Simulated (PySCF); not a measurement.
# C2H6Ge: electronic excitations at several levels of theory

How much do the electronic excitations of C2H6Ge (`C=[CH][GeH3]`) depend on the level of theory, and what does each level cost?

Computed with PySCF 2.14.0, with density-fitted response routines of our own, on a single molecule in the gas phase. Atoms are numbered from 0 throughout.

### 1 Starting geometry

9 atoms, charge 0, multiplicity 1; geometry from: GFN2-xTB. The atoms were then displaced at random by about 0.01 Å, so the start is not that level's minimum.

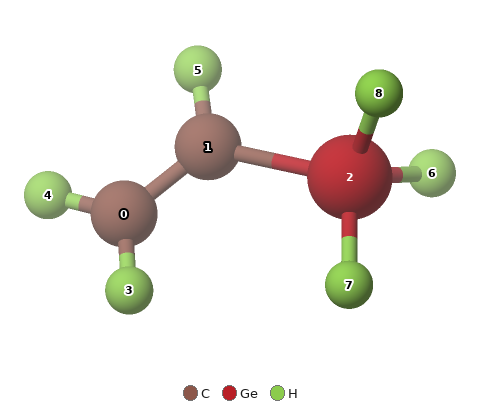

The starting geometry (carbon brown, germanium red, hydrogen green), atoms numbered; sticks join atoms by distance.

### 2 Optimising the geometry at PBE0-D3(BJ)/def2-SVP

The job: settings as JSON, then the geometry in Å.

```
{"job": {"xc": "PBE0", "basis": "def2-SVP", "d3": "d3bj", "grid": 1, "shake": 0.01, "kind": "geom"}, "charge": 0, "multiplicity": 1}
C      1.567770    -0.207510    -0.288730
C      0.552730     0.027360     0.557640
Ge    -1.337130     0.112800     0.051770
H      1.394150    -0.325500    -1.349440
H      2.579430    -0.230260     0.001970
H      0.784960     0.177990     1.606950
H     -2.102840    -0.926010     0.784640
H     -1.468460    -0.090460    -1.412690
H     -1.912810     1.444440     0.441410
```

Run with:

```
OMP_NUM_THREADS=1 python probes_run.py task.json out
```

The driver reads the jobs from task.json and runs them one after another.

What it wrote:

```text
step   0  E = -2156.10067701  max force = 0.036933
step   1  E = -2156.10480207  max force = 0.011710
step   2  E = -2156.10527732  max force = 0.001211
step   3  E = -2156.10532018  max force = 0.000631
step   4  E = -2156.10533751  max force = 0.000712
step   5  E = -2156.10534676  max force = 0.000356
optimisation converged
```

Wall time 17 s (1 thread of Arm Neoverse V1, shared host); peak memory 0.36 GiB.

Relaxation path:

```csv
step,energy from step 0 (eV),largest force component (eV/Å)
0,0.0000,1.8992
1,-0.1122,0.6022
2,-0.1252,0.0623
3,-0.1263,0.0324
4,-0.1268,0.0366
5,-0.1271,0.0183
```

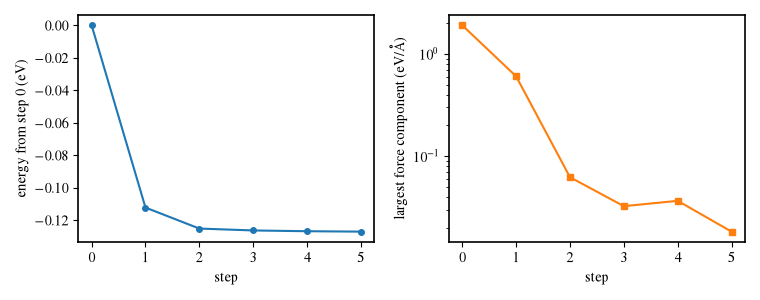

Energy and largest force along the relaxation.

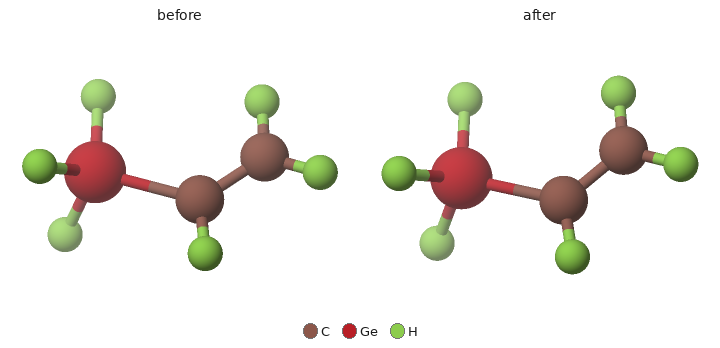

Before and after, at one scale.

Close pairs (by a distance rule), those that changed most:

```
  bond  before (Å)  after (Å)  change (Å)
Ge2–H6       1.484      1.541      +0.057
Ge2–H7       1.484      1.540      +0.056
 C0–H4       1.053      1.096      +0.043
Ge2–H8       1.502      1.542      +0.040
C1–Ge2       1.958      1.939      -0.019
 C0–H3       1.081      1.096      +0.015
 C1–H5       1.085      1.097      +0.012
 C0–C1       1.342      1.336      -0.007
```

The end geometry stands in the next job.

| at the end point | value |
| --- | --- |
| point group (found at 0.08 Å tolerance) | C1 |
| rotational constants (GHz, main isotopes) | 32.684, 3.799, 3.553 |
| dipole moment (D) | 0.60 |

### 3 Ultraviolet spectrum: B3LYP/def2-SVPD

The job: settings as JSON, then the geometry in Å.

```
{"job": {"kind": "uv", "xc": "B3LYP", "basis": "def2-SVPD", "ip": true}, "charge": 0, "multiplicity": 1}
C      1.544706     0.004209    -0.349948
C      0.564702     0.039445     0.557059
Ge    -1.318057    -0.018450     0.095011
H      1.340615    -0.059767    -1.424824
H      2.601162     0.036608    -0.060810
H      0.832982     0.097524     1.619507
H     -2.016146    -1.177985     0.832493
H     -1.445939    -0.222346    -1.425966
H     -2.020653     1.294177     0.495371
```

Level: TDDFT B3LYP/def2-SVPD, vertical, gas phase, core orbitals frozen in the response.

What it wrote:

```text
coarse grid: 32608 points
cycle   1  E = -2156.4846874851  dE = -5.906e-01  |g| = 4.849e-01  |ddm| = 3.754e+00
cycle   2  E = -2156.4645992251  dE =  2.009e-02  |g| = 5.790e-01  |ddm| = 1.314e+00
cycle   3  E = -2156.5208383613  dE = -5.624e-02  |g| = 3.266e-02  |ddm| = 8.413e-01
cycle   4  E = -2156.5210365661  dE = -1.982e-04  |g| = 2.341e-02  |ddm| = 6.770e-02
cycle   5  E = -2156.5211625110  dE = -1.259e-04  |g| = 6.933e-03  |ddm| = 2.861e-02
cycle   6  E = -2156.5211767192  dE = -1.421e-05  |g| = 1.328e-03  |ddm| = 8.915e-03
cycle   7  E = -2156.5211771237  dE = -4.045e-07  |g| = 1.118e-04  |ddm| = 2.183e-03
final grid: 67688 points
cycle   8  E = -2156.5211651648  dE = -1.692e-08  |g| = 1.077e-04  |ddm| = 5.311e-03
cycle   9  E = -2156.5211651646  dE =  1.851e-10  |g| = 1.333e-04  |ddm| = 4.285e-04
cycle  10  E = -2156.5211651671  dE = -2.492e-09  |g| = 1.394e-05  |ddm| = 1.817e-04
cycle  11  E = -2156.5211651671  dE = -3.274e-11  |g| = 7.564e-06  |ddm| = 2.779e-05
converged SCF energy = -2156.5211651671

Static polarisability (au): isotropic 58.565, principal 47.612 54.046 74.038

Singlet excitations
state   eV       nm        f      main configurations
  1   6.6423    186.7   0.00195   H-1->L 0.97
  2   6.9840    177.5   0.00321   H->L+1 0.93
  3   7.1034    174.5   0.36821   H->L 0.90
  4   7.4300    166.9   0.02206   H->L+2 0.92
  5   7.6491    162.1   0.00152   H-2->L 0.95
  6   7.7391    160.2   0.00790   H->L+3 0.93
  7   7.9227    156.5   0.00883   H-1->L+1 0.91
  8   8.1193    152.7   0.03503   H->L+4 0.64, H-3->L 0.27
  9   8.1802    151.6   0.00982   H->L+5 0.76, H->L+6 0.15
 10   8.2076    151.1   0.03942   H->L+6 0.34, H-3->L 0.33, H-1->L+2 0.17

Triplet excitations (Tamm-Dancoff, eV): 4.3266 6.1059 6.8388 7.2154
Vertical ionisation energy (delta-SCF) = 10.0541 eV
```

It took 29 s on 1 thread of Arm Neoverse V1, shared host; peak memory 0.56 GiB.

Frontier orbitals and where they lie:

```csv
orbital,eV,atoms
HOMO−3,-9.49,"Ge2 38 %, H8 23 %, H6 19 %"
HOMO−2,-9.23,"Ge2 41 %, H7 32 %, H6 12 %"
HOMO−1,-8.61,"C1 33 %, Ge2 22 %, C0 15 %"
HOMO,-7.69,"C0 37 %, C1 36 %, Ge2 9 %"
LUMO,-0.60,"C0 38 %, C1 34 %, Ge2 8 %"
LUMO+1,0.19,"Ge2 49 %, H6 10 %, H8 10 %"
LUMO+2,0.67,"Ge2 34 %, C1 16 %, H7 13 %"
```

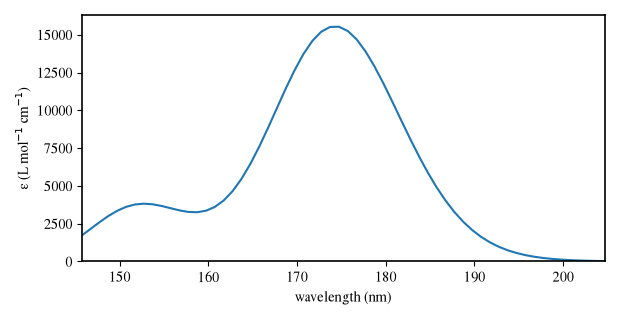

Absorption spectrum: each of the 10 states is a Gaussian band of 0.4 eV half-width at 1/e. Beyond the last state computed it falls off for lack of states.

Ground-state properties from the same run:

```csv
property,computed
dipole moment (D),0.59
polarisability (Å³),8.68
HOMO–LUMO gap (eV),7.09
−ε(HOMO) (eV),7.69
```

### 4 TDDFT and polarisability: PBE0/def2-SVPD

Same as in step 3 but for these lines:

```diff
@@ -1,2 +1,2 @@
-{"job": {"kind": "uv", "xc": "B3LYP", "basis": "def2-SVPD", "ip": true}, "charge": 0, "multiplicity": 1}
+{"job": {"kind": "uv", "xc": "PBE0", "basis": "def2-SVPD", "ip": true}, "charge": 0, "multiplicity": 1}
 C      1.544706     0.004209    -0.349948
```

Method: TDDFT PBE0/def2-SVPD, vertical, gas phase, core orbitals frozen in the response.

What it wrote:

```text
coarse grid: 32608 points
cycle   1  E = -2156.0773349164  dE = -5.980e-01  |g| = 4.207e-01  |ddm| = 3.602e+00
cycle   2  E = -2156.0688372855  dE =  8.498e-03  |g| = 4.710e-01  |ddm| = 1.024e+00
cycle   3  E = -2156.1048057375  dE = -3.597e-02  |g| = 2.153e-02  |ddm| = 6.291e-01
cycle   4  E = -2156.1048554256  dE = -4.969e-05  |g| = 1.923e-02  |ddm| = 5.159e-02
cycle   5  E = -2156.1049472766  dE = -9.185e-05  |g| = 4.116e-03  |ddm| = 2.289e-02
cycle   6  E = -2156.1049524713  dE = -5.195e-06  |g| = 8.497e-04  |ddm| = 5.936e-03
final grid: 67688 points
cycle   7  E = -2156.1049505262  dE =  5.124e-08  |g| = 9.992e-04  |ddm| = 6.048e-03
cycle   8  E = -2156.1049503078  dE =  2.184e-07  |g| = 1.345e-03  |ddm| = 2.775e-03
cycle   9  E = -2156.1049507442  dE = -4.364e-07  |g| = 2.178e-04  |ddm| = 1.649e-03
cycle  10  E = -2156.1049507562  dE = -1.196e-08  |g| = 8.232e-06  |ddm| = 2.223e-04
cycle  11  E = -2156.1049507562  dE = -2.137e-11  |g| = 3.219e-06  |ddm| = 2.092e-05
converged SCF energy = -2156.1049507562

Static polarisability (au): isotropic 57.997, principal 47.232 53.489 73.270

Singlet excitations
state   eV       nm        f      main configurations
  1   6.7051    184.9   0.00187   H-1->L 0.97
  2   7.2057    172.1   0.36022   H->L 0.86
  3   7.2404    171.2   0.02985   H->L+1 0.83
  4   7.7032    161.0   0.02283   H->L+2 0.88, H->L+1 0.09
  5   7.8186    158.6   0.00126   H-2->L 0.96
  6   7.9656    155.6   0.00794   H->L+3 0.94
  7   8.1513    152.1   0.00139   H-1->L+1 0.87
  8   8.3361    148.7   0.04351   H->L+4 0.48, H-3->L 0.41, H-1->L+1 0.09
  9   8.4006    147.6   0.03562   H->L+4 0.38, H-3->L 0.36, H-1->L+2 0.21
 10   8.4640    146.5   0.01434   H->L+5 0.73, H->L+6 0.24

Triplet excitations (Tamm-Dancoff, eV): 4.2335 6.1062 7.0515 7.4229
Vertical ionisation energy (delta-SCF) = 10.0437 eV
```

It took 28 s on 1 thread of Arm Neoverse V1, shared host; peak memory 0.57 GiB.

This run: HOMO -7.92 eV, LUMO -0.37 eV; lowest singlet 6.71 eV.

### 5 Ultraviolet spectrum: BHandHLYP/def2-SVPD

Same as in step 4 but for these lines:

```diff
@@ -1,2 +1,2 @@
-{"job": {"kind": "uv", "xc": "PBE0", "basis": "def2-SVPD", "ip": true}, "charge": 0, "multiplicity": 1}
+{"job": {"kind": "uv", "xc": "BHandHLYP", "basis": "def2-SVPD", "ip": true}, "charge": 0, "multiplicity": 1}
 C      1.544706     0.004209    -0.349948
```

With the program's defaults for keys left out, this is: TDDFT BHandHLYP/def2-SVPD, vertical, gas phase, core orbitals frozen in the response.

What it wrote:

```text
coarse grid: 32608 points
cycle   1  E = -2156.3737382319  dE = -5.853e-01  |g| = 3.281e-01  |ddm| = 3.527e+00
cycle   2  E = -2156.3835574153  dE = -9.819e-03  |g| = 2.771e-01  |ddm| = 7.617e-01
cycle   3  E = -2156.3939523321  dE = -1.039e-02  |g| = 2.076e-02  |ddm| = 3.989e-01
cycle   4  E = -2156.3940547369  dE = -1.024e-04  |g| = 7.139e-03  |ddm| = 5.394e-02
cycle   5  E = -2156.3940672534  dE = -1.252e-05  |g| = 2.277e-03  |ddm| = 1.211e-02
cycle   6  E = -2156.3940686346  dE = -1.381e-06  |g| = 2.139e-04  |ddm| = 3.084e-03
final grid: 67688 points
cycle   7  E = -2156.3940592537  dE = -1.963e-08  |g| = 1.422e-04  |ddm| = 2.748e-03
cycle   8  E = -2156.3940592545  dE = -8.022e-10  |g| = 1.435e-04  |ddm| = 4.984e-04
cycle   9  E = -2156.3940592598  dE = -5.330e-09  |g| = 1.617e-05  |ddm| = 1.845e-04
cycle  10  E = -2156.3940592599  dE = -8.322e-11  |g| = 7.229e-06  |ddm| = 3.489e-05
converged SCF energy = -2156.3940592599

Static polarisability (au): isotropic 56.931, principal 46.413 52.462 71.918

Singlet excitations
state   eV       nm        f      main configurations
  1   7.0241    176.5   0.00241   H-1->L 0.95
  2   7.3034    169.8   0.46089   H->L 0.95
  3   7.4576    166.3   0.00790   H->L+1 0.72, H->L+2 0.24
  4   8.0620    153.8   0.02856   H->L+2 0.69, H->L+1 0.24
  5   8.2677    150.0   0.01253   H->L+3 0.91
  6   8.5736    144.6   0.00052   H->L+6 0.71, H->L+5 0.18
  7   8.6588    143.2   0.00119   H-1->L+1 0.78, H->L+4 0.10, H-1->L+2 0.09
  8   8.6989    142.5   0.01754   H->L+5 0.55, H-2->L 0.20, H->L+6 0.13
  9   8.7499    141.7   0.00789   H->L+4 0.81, H-1->L+2 0.10
 10   8.8317    140.4   0.01185   H-2->L 0.65, H->L+5 0.20

Triplet excitations (Tamm-Dancoff, eV): 4.1370 6.4484 7.2754 7.7714
Vertical ionisation energy (delta-SCF) = 9.9277 eV
```

Wall time 26 s (1 thread of Arm Neoverse V1, shared host); peak memory 0.57 GiB.

Key values: HOMO -8.87 eV, LUMO 0.73 eV; lowest singlet 7.02 eV.

### 6 Excited states and response: CAM-B3LYP/def2-SVPD

Same as in step 5 but for these lines:

```diff
@@ -1,2 +1,2 @@
-{"job": {"kind": "uv", "xc": "BHandHLYP", "basis": "def2-SVPD", "ip": true}, "charge": 0, "multiplicity": 1}
+{"job": {"kind": "uv", "xc": "CAM-B3LYP", "basis": "def2-SVPD", "ip": true}, "charge": 0, "multiplicity": 1}
 C      1.544706     0.004209    -0.349948
```

Method: TDDFT CAM-B3LYP/def2-SVPD, vertical, gas phase, core orbitals frozen in the response.

What it wrote:

```text
coarse grid: 32608 points
cycle   1  E = -2156.5123752644  dE = -5.899e-01  |g| = 4.185e-01  |ddm| = 3.644e+00
cycle   2  E = -2156.5174628822  dE = -5.088e-03  |g| = 4.098e-01  |ddm| = 9.863e-01
cycle   3  E = -2156.5372674918  dE = -1.980e-02  |g| = 1.538e-02  |ddm| = 5.685e-01
cycle   4  E = -2156.5373263606  dE = -5.887e-05  |g| = 8.705e-03  |ddm| = 5.308e-02
cycle   5  E = -2156.5373448845  dE = -1.852e-05  |g| = 2.471e-03  |ddm| = 1.397e-02
cycle   6  E = -2156.5373464279  dE = -1.543e-06  |g| = 5.571e-04  |ddm| = 3.585e-03
final grid: 67688 points
cycle   7  E = -2156.5373265036  dE = -6.750e-09  |g| = 5.976e-04  |ddm| = 2.487e-03
cycle   8  E = -2156.5373264637  dE =  3.988e-08  |g| = 7.214e-04  |ddm| = 1.518e-03
cycle   9  E = -2156.5373265968  dE = -1.330e-07  |g| = 5.902e-05  |ddm| = 8.077e-04
cycle  10  E = -2156.5373265977  dE = -9.154e-10  |g| = 5.977e-06  |ddm| = 7.537e-05
converged SCF energy = -2156.5373265977

Static polarisability (au): isotropic 57.780, principal 47.171 53.438 72.730

Singlet excitations
state   eV       nm        f      main configurations
  1   6.8010    182.3   0.00174   H-1->L 0.96
  2   7.2885    170.1   0.43410   H->L 0.95
  3   7.3884    167.8   0.00565   H->L+1 0.71, H->L+2 0.25
  4   7.9989    155.0   0.03823   H->L+2 0.66, H->L+1 0.26
  5   8.1980    151.2   0.01014   H->L+3 0.89
  6   8.3550    148.4   0.00377   H-1->L+1 0.83, H-1->L+2 0.13
  7   8.4152    147.3   0.00051   H-2->L 0.86
  8   8.5392    145.2   0.00058   H->L+6 0.64, H->L+5 0.24
  9   8.6391    143.5   0.00436   H->L+4 0.85, H-1->L+2 0.10
 10   8.6785    142.9   0.03520   H->L+5 0.65, H->L+6 0.20

Triplet excitations (Tamm-Dancoff, eV): 4.2706 6.2513 7.2038 7.6951
Vertical ionisation energy (delta-SCF) = 10.1636 eV
```

It took 35 s on 1 thread of Arm Neoverse V1, shared host; peak memory 0.59 GiB.

In short: HOMO -9.24 eV, LUMO 0.79 eV; lowest singlet 6.80 eV.

### 7 TDDFT and polarisability: wB97X-D/def2-SVPD

Same as in step 6 but for these lines:

```diff
@@ -1,2 +1,2 @@
-{"job": {"kind": "uv", "xc": "CAM-B3LYP", "basis": "def2-SVPD", "ip": true}, "charge": 0, "multiplicity": 1}
+{"job": {"kind": "uv", "xc": "wB97X-D", "basis": "def2-SVPD", "ip": true}, "charge": 0, "multiplicity": 1}
 C      1.544706     0.004209    -0.349948
```

With the program's defaults for keys left out, this is: TDDFT wB97X-D/def2-SVPD, vertical, gas phase, core orbitals frozen in the response.

What it wrote:

```text
coarse grid: 32608 points
cycle   1  E = -2156.4853746448  dE = -6.032e-01  |g| = 3.768e-01  |ddm| = 3.563e+00
cycle   2  E = -2156.4936448440  dE = -8.270e-03  |g| = 3.482e-01  |ddm| = 8.581e-01
cycle   3  E = -2156.5072216943  dE = -1.358e-02  |g| = 1.818e-02  |ddm| = 5.109e-01
cycle   4  E = -2156.5073285918  dE = -1.069e-04  |g| = 8.317e-03  |ddm| = 8.747e-02
cycle   5  E = -2156.5073488973  dE = -2.031e-05  |g| = 1.931e-03  |ddm| = 1.985e-02
cycle   6  E = -2156.5073500593  dE = -1.162e-06  |g| = 7.352e-04  |ddm| = 5.147e-03
final grid: 67688 points
cycle   7  E = -2156.5069931982  dE = -6.489e-07  |g| = 8.492e-04  |ddm| = 5.748e-03
cycle   8  E = -2156.5069931723  dE =  2.595e-08  |g| = 9.346e-04  |ddm| = 1.926e-03
cycle   9  E = -2156.5069933907  dE = -2.184e-07  |g| = 5.752e-05  |ddm| = 1.082e-03
cycle  10  E = -2156.5069933919  dE = -1.223e-09  |g| = 2.663e-05  |ddm| = 1.477e-04
cycle  11  E = -2156.5069933922  dE = -3.142e-10  |g| = 4.537e-06  |ddm| = 7.557e-05
converged SCF energy = -2156.5069933922

Static polarisability (au): isotropic 57.815, principal 47.527 53.405 72.513

Singlet excitations
state   eV       nm        f      main configurations
  1   6.8165    181.9   0.00158   H-1->L 0.97
  2   7.3186    169.4   0.43982   H->L 0.95
  3   7.5611    164.0   0.00685   H->L+1 0.64, H->L+2 0.30
  4   8.2239    150.8   0.04635   H->L+2 0.56, H->L+1 0.30
  5   8.3614    148.3   0.00852   H->L+3 0.82
  6   8.3845    147.9   0.00189   H-2->L 0.86
  7   8.5351    145.3   0.00084   H-1->L+1 0.78, H-1->L+2 0.17
  8   8.7631    141.5   0.00141   H->L+4 0.82, H-1->L+2 0.10
  9   8.8271    140.5   0.00199   H->L+6 0.62, H->L+5 0.22
 10   8.8981    139.3   0.06272   H->L+5 0.65, H->L+6 0.17

Triplet excitations (Tamm-Dancoff, eV): 4.4060 6.3008 7.4880 7.9617
Vertical ionisation energy (delta-SCF) = 10.1206 eV
```

Wall time 33 s (1 thread of Arm Neoverse V1, shared host); peak memory 0.58 GiB.

In short: HOMO -9.77 eV, LUMO 1.47 eV; lowest singlet 6.82 eV.

### 8 Excited states and response: LC-wPBE/def2-SVPD

Same as in step 7 but for these lines:

```diff
@@ -1,2 +1,2 @@
-{"job": {"kind": "uv", "xc": "wB97X-D", "basis": "def2-SVPD", "ip": true}, "charge": 0, "multiplicity": 1}
+{"job": {"kind": "uv", "xc": "LC-wPBE", "basis": "def2-SVPD", "ip": true}, "charge": 0, "multiplicity": 1}
 C      1.544706     0.004209    -0.349948
```

With the program's defaults for keys left out, this is: TDDFT LC-wPBE/def2-SVPD, vertical, gas phase, core orbitals frozen in the response.

What it wrote:

```text
coarse grid: 32608 points
cycle   1  E = -2156.1173141006  dE = -5.918e-01  |g| = 4.291e-01  |ddm| = 3.542e+00
cycle   2  E = -2156.1306129903  dE = -1.330e-02  |g| = 3.840e-01  |ddm| = 8.593e-01
cycle   3  E = -2156.1442024817  dE = -1.359e-02  |g| = 2.442e-02  |ddm| = 4.853e-01
cycle   4  E = -2156.1444538764  dE = -2.514e-04  |g| = 6.888e-03  |ddm| = 1.065e-01
cycle   5  E = -2156.1444694718  dE = -1.560e-05  |g| = 1.717e-03  |ddm| = 1.929e-02
cycle   6  E = -2156.1444705615  dE = -1.090e-06  |g| = 4.206e-04  |ddm| = 5.235e-03
final grid: 67688 points
cycle   7  E = -2156.1444281553  dE = -6.503e-08  |g| = 2.345e-04  |ddm| = 2.500e-03
cycle   8  E = -2156.1444281642  dE = -8.924e-09  |g| = 2.196e-04  |ddm| = 7.432e-04
cycle   9  E = -2156.1444281692  dE = -4.942e-09  |g| = 2.346e-05  |ddm| = 2.377e-04
cycle  10  E = -2156.1444281698  dE = -5.784e-10  |g| = 7.133e-06  |ddm| = 1.410e-04
converged SCF energy = -2156.1444281698

Static polarisability (au): isotropic 56.260, principal 46.124 52.068 70.589

Singlet excitations
state   eV       nm        f      main configurations
  1   6.9415    178.6   0.00164   H-1->L 0.95
  2   7.4656    166.1   0.45797   H->L 0.93
  3   8.0500    154.0   0.00576   H->L+1 0.49, H->L+2 0.42
  4   8.7538    141.6   0.04622   H->L+2 0.36, H->L+1 0.33
  5   8.8539    140.0   0.03157   H->L+3 0.60
  6   8.9176    139.0   0.00374   H-2->L 0.47, H-4->L 0.29
  7   9.0009    137.7   0.00136   H-1->L+1 0.64, H-1->L+2 0.28
  8   9.2286    134.3   0.00852   H->L+6 0.59, H-4->L 0.08
  9   9.3097    133.2   0.00884   H->L+5 0.45, H-2->L+2 0.12
 10   9.3156    133.1   0.09972   H-2->L+1 0.24, H->L+5 0.16, H-1->L+3 0.15

Triplet excitations (Tamm-Dancoff, eV): 4.1251 6.3239 7.7611 8.1579
Vertical ionisation energy (delta-SCF) = 10.2480 eV
```

Run time: 43 s. Hardware: 1 thread of Arm Neoverse V1, shared host; peak memory 0.55 GiB.

Key values: HOMO -10.66 eV, LUMO 1.97 eV; lowest singlet 6.94 eV.

### 9 TDDFT and polarisability: PBE0/6-31G*

Same as in step 8 but for these lines:

```diff
@@ -1,2 +1,2 @@
-{"job": {"kind": "uv", "xc": "LC-wPBE", "basis": "def2-SVPD", "ip": true}, "charge": 0, "multiplicity": 1}
+{"job": {"kind": "uv", "xc": "PBE0", "basis": "6-31G*"}, "charge": 0, "multiplicity": 1}
 C      1.544706     0.004209    -0.349948
```

Level: TDDFT PBE0/6-31G*, vertical, gas phase, core orbitals frozen in the response.

What it wrote:

```text
coarse grid: 32608 points
cycle   1  E = -2156.0977658552  dE = -5.683e-01  |g| = 4.217e-01  |ddm| = 2.604e+00
cycle   2  E = -2156.0902347957  dE =  7.531e-03  |g| = 4.684e-01  |ddm| = 6.481e-01
cycle   3  E = -2156.1266995054  dE = -3.646e-02  |g| = 2.096e-02  |ddm| = 3.743e-01
cycle   4  E = -2156.1267124880  dE = -1.298e-05  |g| = 2.082e-02  |ddm| = 3.411e-02
cycle   5  E = -2156.1268252605  dE = -1.128e-04  |g| = 2.907e-03  |ddm| = 1.827e-02
cycle   6  E = -2156.1268281400  dE = -2.879e-06  |g| = 2.485e-04  |ddm| = 4.050e-03
final grid: 67688 points
cycle   7  E = -2156.1268305830  dE = -6.621e-09  |g| = 2.227e-04  |ddm| = 6.320e-04
cycle   8  E = -2156.1268305773  dE =  5.709e-09  |g| = 2.680e-04  |ddm| = 4.998e-04
cycle   9  E = -2156.1268305970  dE = -1.968e-08  |g| = 4.509e-05  |ddm| = 2.695e-04
cycle  10  E = -2156.1268305974  dE = -4.670e-10  |g| = 1.069e-05  |ddm| = 4.161e-05
converged SCF energy = -2156.1268305974

Static polarisability (au): isotropic 46.709, principal 33.267 43.775 63.085

Singlet excitations
state   eV       nm        f      main configurations
  1   7.0123    176.8   0.00349   H-1->L 0.96
  2   7.5836    163.5   0.40949   H->L 0.92
  3   7.7159    160.7   0.01248   H->L+1 0.95
  4   8.2202    150.8   0.00480   H-2->L 0.96
  5   8.5970    144.2   0.00113   H->L+2 0.96
  6   8.6934    142.6   0.07410   H-3->L 0.71, H-1->L+1 0.25
  7   8.9872    138.0   0.01490   H->L+3 0.85
  8   9.0045    137.7   0.11475   H-1->L+1 0.52, H->L+4 0.27, H-3->L 0.13
  9   9.2547    134.0   0.00025   H-4->L 0.82, H->L+5 0.13
 10   9.3000    133.3   0.00133   H-2->L+1 0.82, H-1->L+2 0.16

Triplet excitations (Tamm-Dancoff, eV): 4.2636 6.3882 7.4682 7.9375
```

Run time: 5.1 s. Hardware: 1 thread of Arm Neoverse V1, shared host; peak memory 0.53 GiB.

In short: HOMO -7.67 eV, LUMO 0.12 eV; lowest singlet 7.01 eV.

[end of part 1 of 2]
